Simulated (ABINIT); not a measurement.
TiSn: phonons q calculation

The run: phonons q calculation of TiSn (2 atoms in the cell). Method and program: Kohn-Sham DFT of a periodic cell, r2SCAN, JTH PAW PBE v2.0 sp (ABINIT 10.8.3).

The structure was built on a prototype by a generator; it need not be a known phase.

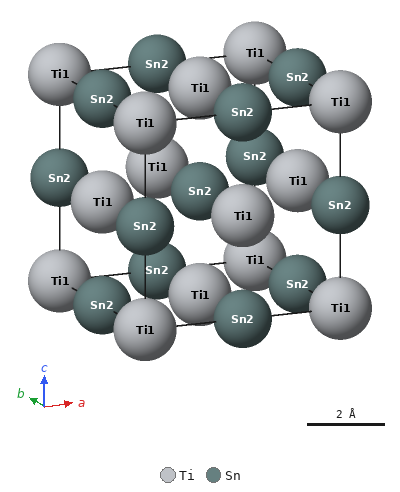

The structure (spheres-only view of the cell 4 times as large as that of the calculation, set on its symmetry axes, seen slightly off an axis; atoms are numbered from 1 in the order of the input). An atom can appear more than once, as a periodic image.

## Input file
```
# Datasets
ndtset 3

# Pseudopotentials
pp_dirpath "./"
pseudos "Ti.GGA_PBE-JTH.xml, Sn.GGA_PBE-JTH_sp.xml"

# Structure
acell 3.9605757921 3.9605757921 3.9605757921 Angstrom
rprim
     0.0000000000     0.7071067812     0.7071067812
     0.7071067812     0.0000000000     0.7071067812
     0.7071067812     0.7071067812     0.0000000000
ntypat 2
znucl 22 50
natom 2
typat 1 2
xred
            0.0            0.0            0.0
            1/2            1/2            1/2

# Plane-wave basis
ecut 16.0
pawecutdg 32.0
pawxcdev 0

# k points
ngkpt 8 8 8
nshiftk 1
shiftk 0.0 0.0 0.0

# Exchange and correlation
ixc -497498

# Bands and occupations
nband 16
occopt 3
tsmear 0.00734986

# SCF cycle
nstep 60

# Output
prteig 0
prtebands 0
prtwf 0
prtden 0
prtpot 0

# Dataset 1: ground state
kptopt1 1
tolvrs1 1.0e-11
prtwf1 1
tolwfr1 1.0e-14
nbdbuf1 4
nline1 6

# Dataset 2: atomic displacements at q = 0.625 0.25 0.625
rfphon2 1
rfatpol2 1 2
rfdir2 1 1 1
getwfk2 1
kptopt2 3
nqpt2 1
qpt2 5/8 1/4 5/8
tolvrs2 1.0e-8

# Dataset 3: atomic displacements at q = 0.5 0.0 0.5
rfphon3 1
rfatpol3 1 2
rfdir3 1 1 1
getwfk3 1
kptopt3 3
nqpt3 1
qpt3 1/2 0.0 1/2
tolvrs3 1.0e-8

# Other
usekden 1
```

Machine: 1 thread of Arm Neoverse V1, 24 GiB of memory available, shared host.

Launched with:
```bash
abinit run.abi > log 2>&1
```

## Log
```
.Version 10.8.3 of ABINIT
 DATASET    1 : space group Fm -3 m (#225); Bravais cF (face-center cubic)
================================================================================
 Values of the parameters that define the memory need for DATASET  1.
     intxc =       0    ionmov =       0      iscf =      17    lmnmax =      18
     lnmax =       6     mgfft =      30  mpssoang =       3    mqgrid =    3001
     natom =       2  nloc_mem =       2    nspden =       1   nspinor =       1
    nsppol =       1      nsym =      48    n1xccc =       1    ntypat =       2
    occopt =       3   xclevel =       2
       mpw =         916          nfft =       27000          nkpt =          29
 PAW method is used; the additional fine FFT grid is defined by:
   mgfftf=        40    nfftf =     64000
================================================================================
================================================================================

 DATASET    2 : space group Fm -3 m (#225); Bravais cF (face-center cubic)
================================================================================
 Values of the parameters that define the memory need for DATASET  2 (RF).
     intxc =       0      iscf =       7    lmnmax =      18     lnmax =       6
     mgfft =      30  mpssoang =       3    mqgrid =    3001     natom =       2
  nloc_mem =       2    nspden =       1   nspinor =       1    nsppol =       1
      nsym =      48    n1xccc =       1    ntypat =       2    occopt =       3
   xclevel =       2
      nfft =       27000          nkpt =         512
================================================================================
================================================================================

 DATASET    3 : space group Fm -3 m (#225); Bravais cF (face-center cubic)
================================================================================
 Values of the parameters that define the memory need for DATASET  3 (RF).
     intxc =       0      iscf =       7    lmnmax =      18     lnmax =       6
     mgfft =      30  mpssoang =       3    mqgrid =    3001     natom =       2
  nloc_mem =       2    nspden =       1   nspinor =       1    nsppol =       1
      nsym =      48    n1xccc =       1    ntypat =       2    occopt =       3
   xclevel =       2
      nfft =       27000          nkpt =         512
================================================================================
================================================================================

--------------------------------------------------------------------------------
------------- Echo of variables that govern the present computation ------------
--------------------------------------------------------------------------------
 -outvars: echo values of preprocessed input variables --------
            acell      7.4844035480E+00  7.4844035480E+00  7.4844035480E+00 Bohr
              amu      4.78800000E+01  1.18710000E+02
             ecut      1.60000000E+01 Hartree
           getwfk1          0
           getwfk2          1
           getwfk3          1
             iscf1         17
             iscf2          7
             iscf3          7
                       outvar_i_n : Printing only first  50 k-points.
              ixc     -497498
           jdtset        1    2    3
                       outvar_i_n : Printing only first  50 k-points.
           kptopt1          1
           kptopt2          3
           kptopt3          3
         kptrlatt        8    0    0      0    8    0      0    0    8
          kptrlen      5.98752284E+01
            natom           2
            nband1         16
            nband2         16
            nband3         16
           nbdbuf1          4
           nbdbuf2          2
           nbdbuf3          2
           ndtset           3
            ngfft          30      30      30
          ngfftdg          40      40      40
             nkpt1         29
             nkpt2        512
             nkpt3        512
            nline1          6
            nline2          4
            nline3          4
             nqpt1          0
             nqpt2          1
             nqpt3          1
            nstep          60
             nsym          48
           ntypat           2
                       prtocc : prtvol=0, do not print more k-points.
                       prtocc : prtvol=0, do not print more k-points.
           occopt           3
        optdriver1          0
        optdriver2          1
        optdriver3          1
        pawecutdg      3.20000000E+01 Hartree
         pawxcdev           0
           prtden           0
        prtebands           0
           prteig           0
          prtkden           1
            prtwf1          1
            prtwf2          0
            prtwf3          0
              qpt1     0.00000000E+00  0.00000000E+00  0.00000000E+00
              qpt2     6.25000000E-01  2.50000000E-01  6.25000000E-01
              qpt3     5.00000000E-01  0.00000000E+00  5.00000000E-01
           rfphon1          0
           rfphon2          1
           rfphon3          1
            rprim      0.0000000000E+00  7.0710678120E-01  7.0710678120E-01
                       7.0710678120E-01  0.0000000000E+00  7.0710678120E-01
                       7.0710678120E-01  7.0710678120E-01  0.0000000000E+00
          spgroup         225
           tolvrs1     1.00000000E-11
           tolvrs2     1.00000000E-08
           tolvrs3     1.00000000E-08
           tolwfr1     1.00000000E-14
           tolwfr2     0.00000000E+00
           tolwfr3     0.00000000E+00
           tsmear      7.34986000E-03 Hartree
            typat      1  2
          usekden           1
           useylm           1
                       outvars : Printing only first  50 k-points.
           xangst      0.0000000000E+00  0.0000000000E+00  0.0000000000E+00
                       2.8005500001E+00  2.8005500001E+00  2.8005500001E+00
            xcart      0.0000000000E+00  0.0000000000E+00  0.0000000000E+00
                       5.2922725020E+00  5.2922725020E+00  5.2922725020E+00
             xred      0.0000000000E+00  0.0000000000E+00  0.0000000000E+00
                       5.0000000000E-01  5.0000000000E-01  5.0000000000E-01
            znucl       22.00000   50.00000

================================================================================

 chkinp: Checking input parameters for consistency, jdtset=   1.

 chkinp: Checking input parameters for consistency, jdtset=   2.

--- !ERROR
message: |
    Under a functional that needs tau, the first-order Hamiltonian holds the tau term for the derivative
    with respect to k alone. Action: ask that derivative alone (rfddk or rfelfd 2), or take another functional.
...

 chkinp: Checking input parameters for consistency, jdtset=   3.

--- !ERROR
message: |
    Under a functional that needs tau, the first-order Hamiltonian holds the tau term for the derivative
    with respect to k alone. Action: ask that derivative alone (rfddk or rfelfd 2), or take another functional.
...

--- !ERROR
message: |
    Checking consistency of input data against itself gave 2 inconsistencies.
    The details of the problems can be FOUND ABOVE (or in output or log file), in an earlier WARNING.
    In parallel, the details might not even be printed there. Then, try running in sequential to see the details.
    Also, try to run abinit in sequential in dry-run mode with e.g., `abinit INPUT -d` to detect problems in the INPUT.
...
```

## Outcome

```tsv
quantity	value
outcome	refused by the program
space group (tolerance 0.01 Å)	Fm-3m (225)
```

## Diagnosis

Some settings of this run were drawn to be unusual or wrong (ixc set to -497498 (from -116133); usekden set to 1). The program refused the input: “Under a functional that needs tau, the first-order Hamiltonian holds the tau term for the derivative with respect to k alone. Action: ask that derivative alone (rfddk or rfelfd 2), or take another functional.”

Cost: the ABINIT run behind this lasted 0.25 s of wall time on one thread of Arm Neoverse V1. The machine was shared, so the time is rough.
